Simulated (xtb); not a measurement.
# C2H5NOSi (SiH2Me(NCO)) at GFN2-xTB

What is the energy change on altering one bond length of C2H5NOSi (SiH2Me(NCO)) at GFN2-xTB? 

The calculation is run with xtb 6.7.1.

17 further runs of the same task are left out: 17 set aside as unsound or not needed.

## (1) The molecule

C2H5NOSi has 10 atoms, charge 0, and is taken as a singlet. As SMILES, `[H][Si]([H])(C)N=C=O`. The coordinates come from a GFN2-xTB relaxation. This is one conformer, not always the lowest.

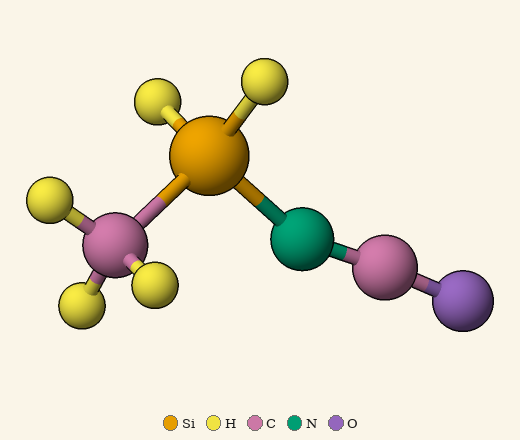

Viewed from a chosen angle; silicon amber, hydrogen yellow, carbon pink, nitrogen teal, oxygen purple.

## (2) Energy and forces at GFN2-xTB

The input, .CHRG:

```
0
```

The input, .UHF:

```
0
```

The input, coord:

```
$coord angs
     0.6724500     0.0102900     0.4355500  Si
     0.6153600    -0.1431700     1.8909100  H
     2.0395100    -0.0952300    -0.0752100  H
    -0.1981600     1.5844100    -0.1525600  C
     0.3301000     2.4715200     0.1844100  H
    -1.2149500     1.6429000     0.2270500  H
    -0.2513200     1.6243800    -1.2373100  H
    -0.2038100    -1.2940800    -0.2766900  N
    -0.6560500    -2.3824200    -0.4022700  C
    -1.1331200    -3.4186000    -0.5938700  O
$end
```

On the command line:

```console
$ xtb --json --grad -P 1 -- coord > run.log
```

Standard output:

```text
* xtb version 6.7.1
[...]
          :  # basis functions                  31          :
[...]
          :  # electrons                        28          :
[...]
          :  Hamiltonian                  GFN2-xTB          :
[...]
          :  net charge                          0          :
          :  unpaired electrons                  0          :
[...]
   *** convergence criteria satisfied after 12 iterations ***
[...]
         ::                     SUMMARY                     ::
         :::::::::::::::::::::::::::::::::::::::::::::::::::::
         :: total energy             -15.594063495624 Eh    ::
         :: gradient norm              0.000514924367 Eh/a0 ::
         :: HOMO-LUMO gap              5.525124115677 eV    ::
         ::.................................................::
         :: SCC energy               -15.825074770224 Eh    ::
         :: -> isotropic ES            0.039487113580 Eh    ::
         :: -> anisotropic ES          0.005956075469 Eh    ::
         :: -> anisotropic XC          0.008145245970 Eh    ::
         :: -> dispersion             -0.005370067403 Eh    ::
         :: repulsion energy           0.231011274600 Eh    ::
         :: add. restraining           0.000000000000 Eh    ::
         :: total charge               0.000000000000 e     ::
         :::::::::::::::::::::::::::::::::::::::::::::::::::::
[...]
        14        2.0000           -0.4144685             -11.2783 (HOMO)
        15                         -0.2114239              -5.7531 (LUMO)
[...]
     #   Z          covCN         q      C6AA      α(0)
     1  14 Si       3.548     0.498    99.138    19.182
     2   1 H        0.918    -0.077     4.819     3.433
     3   1 H        0.918    -0.074     4.730     3.401
     4   6 C        3.651    -0.199    24.789     7.151
     5   1 H        0.925     0.026     2.648     2.545
     6   1 H        0.925     0.039     2.458     2.452
     7   1 H        0.925     0.041     2.431     2.438
     8   7 N        1.731    -0.299    28.523     7.902
     9   6 C        1.781     0.325    23.960     7.912
    10   8 O        0.856    -0.280    19.429     5.910
[...]
     #   Z sym  total        # sym  WBO       # sym  WBO       # sym  WBO
 ---------------------------------------------------------------------------
     1  14 Si   3.751 --     8 N    0.944     4 C    0.922     3 H    0.886
                             2 H    0.884
     2   1 H    0.994 --     1 Si   0.884
     3   1 H    0.995 --     1 Si   0.886
     4   6 C    3.983 --     5 H    0.993     6 H    0.984     7 H    0.984
                             1 Si   0.922
     5   1 H    0.999 --     4 C    0.993
     6   1 H    0.998 --     4 C    0.984
     7   1 H    0.998 --     4 C    0.984
     8   7 N    3.409 --     9 C    2.024     1 Si   0.944    10 O    0.354
     9   6 C    3.947 --     8 N    2.024    10 O    1.890
    10   8 O    2.327 --     9 C    1.890     8 N    0.354
 ---------------------------------------------------------------------------
[...]
molecular dipole:
                 x           y           z       tot (Debye)
 q only:        0.552       0.898       0.356
   full:        0.430       1.000       0.319       2.883
molecular quadrupole (traceless):
[...]
          | TOTAL ENERGY              -15.594063495624 Eh   |
          | GRADIENT NORM               0.000514924367 Eh/α |
          | HOMO-LUMO GAP               5.525124115677 eV   |
           -------------------------------------------------
[...]
```

Standard error:

```text
normal termination of xtb
```

Wall time 0.06 s (1 thread of Intel Xeon Platinum 8259CL at 2.50GHz (Skylake/Cascade Lake), shared host).

## (3) The distorted shape

The input, mol.coord:

```
$coord
      1.324688564732      0.164442077639     -0.552023016073  si
      1.162861868050     -0.270552089263      3.573302026316  h
      3.908057560663     -0.034961823032     -1.517219531487  h
     -0.320525896628      3.139097764935     -1.663389847227  c
      0.677740825966      4.815492707351     -1.026608835012  h
     -2.241980522887      3.249627845964     -0.946030913058  h
     -0.420983737414      3.214630118136     -3.713270260915  h
     -0.331202849233     -2.300459987539     -1.897961551077  n
     -1.185812591833     -4.357124518015     -2.135273357807  c
     -2.087344234109     -6.315220933829     -2.497344883286  o
$end
```

On the command line:

```console
$ xtb --gfn2 --grad --parallel 1 -- mol.coord > mol.out
```

Standard output:

```text
* xtb version 6.7.1
[...]
          :  # basis functions                  31          :
[...]
          :  # electrons                        28          :
[...]
          :  Hamiltonian                  GFN2-xTB          :
[...]
          :  net charge                          0          :
          :  unpaired electrons                  0          :
[...]
   *** convergence criteria satisfied after 14 iterations ***
[...]
         ::                     SUMMARY                     ::
         :::::::::::::::::::::::::::::::::::::::::::::::::::::
         :: total energy             -15.537735313164 Eh    ::
         :: gradient norm              0.068146105897 Eh/a0 ::
         :: HOMO-LUMO gap              3.555351941555 eV    ::
         ::.................................................::
         :: SCC energy               -15.759591236330 Eh    ::
         :: -> isotropic ES            0.041683351986 Eh    ::
         :: -> anisotropic ES          0.003985031830 Eh    ::
         :: -> anisotropic XC          0.008744307786 Eh    ::
         :: -> dispersion             -0.006651958779 Eh    ::
         :: repulsion energy           0.221855923166 Eh    ::
         :: add. restraining           0.000000000000 Eh    ::
         :: total charge               0.000000000000 e     ::
         :::::::::::::::::::::::::::::::::::::::::::::::::::::
[...]
        14        2.0000           -0.3887197             -10.5776 (HOMO)
        15                         -0.2580630              -7.0223 (LUMO)
[...]
     #   Z          covCN         q      C6AA      α(0)
     1  14 si       2.641     0.526   173.988    28.964
     2   1 h        0.012    -0.194    25.777     9.283
     3   1 h        0.918    -0.043     3.933     3.102
     4   6 c        3.651    -0.192    24.634     7.129
     5   1 h        0.925     0.032     2.560     2.502
     6   1 h        0.925     0.048     2.345     2.395
     7   1 h        0.925     0.051     2.302     2.373
     8   7 n        1.731    -0.289    28.250     7.864
     9   6 c        1.781     0.328    23.891     7.901
    10   8 o        0.856    -0.269    19.224     5.878
[...]
     #   Z sym  total        # sym  WBO       # sym  WBO       # sym  WBO
 ---------------------------------------------------------------------------
     1  14 si   3.669 --     8 n    0.958     4 c    0.905     3 h    0.860
                             2 h    0.824
     2   1 h    0.962 --     1 si   0.824
     3   1 h    0.998 --     1 si   0.860
     4   6 c    3.987 --     5 h    0.993     6 h    0.982     7 h    0.976
                             1 si   0.905
     5   1 h    0.999 --     4 c    0.993
     6   1 h    0.998 --     4 c    0.982
     7   1 h    0.997 --     4 c    0.976
     8   7 n    3.412 --     9 c    2.005     1 si   0.958    10 o    0.346
     9   6 c    3.946 --     8 n    2.005    10 o    1.903
    10   8 o    2.341 --     9 c    1.903     8 n    0.346
 ---------------------------------------------------------------------------
[...]
molecular dipole:
                 x           y           z       tot (Debye)
 q only:        0.523       0.943      -0.350
   full:        0.454       1.035      -0.490       3.131
molecular quadrupole (traceless):
[...]
          | TOTAL ENERGY              -15.537735313164 Eh   |
          | GRADIENT NORM               0.068146105897 Eh/α |
          | HOMO-LUMO GAP               3.555351941555 eV   |
           -------------------------------------------------
[...]
```

Standard error:

```text
normal termination of xtb
```

It took 0.047 s on 1 thread of Intel Xeon Platinum 8259CL at 2.50GHz (Skylake/Cascade Lake), shared host.

## (4) Outcome

At GFN2-xTB:

| quantity | value |
| --- | --- |
| first shape: total energy | -15.59406 Eh |
| first shape: dipole moment | 2.88 D |
| first shape: HOMO energy | -11.28 eV |
| first shape: LUMO energy | -5.75 eV |
| first shape: HOMO–LUMO gap | 5.53 eV |
| first shape: dispersion energy | -14.10 kJ/mol |
| first shape: largest force on an atom | 0.019 eV/Å |
| first shape: mean polarisability (D4 model) | 62.3 bohr³ |
| distorted shape: total energy | -15.53774 Eh |
| distorted shape: dipole moment | 3.13 D |
| distorted shape: HOMO energy | -10.58 eV |
| distorted shape: LUMO energy | -7.02 eV |
| distorted shape: HOMO–LUMO gap | 3.56 eV |
| distorted shape: dispersion energy | -17.46 kJ/mol |
| distorted shape: largest force on an atom | 2.738 eV/Å |
| distorted shape: mean polarisability (D4 model) | 77.4 bohr³ |
| energy change with the Si1–H2 bond stretched from 1.465 to 2.197 Å | 1.533 eV |

In words: With the Si1–H2 bond stretched from 1.465 to 2.197 Å the energy rises by 1.53 eV (35 kcal/mol). Mulliken charges (first shape) run from -0.30 on N8 to +0.50 on Si1.
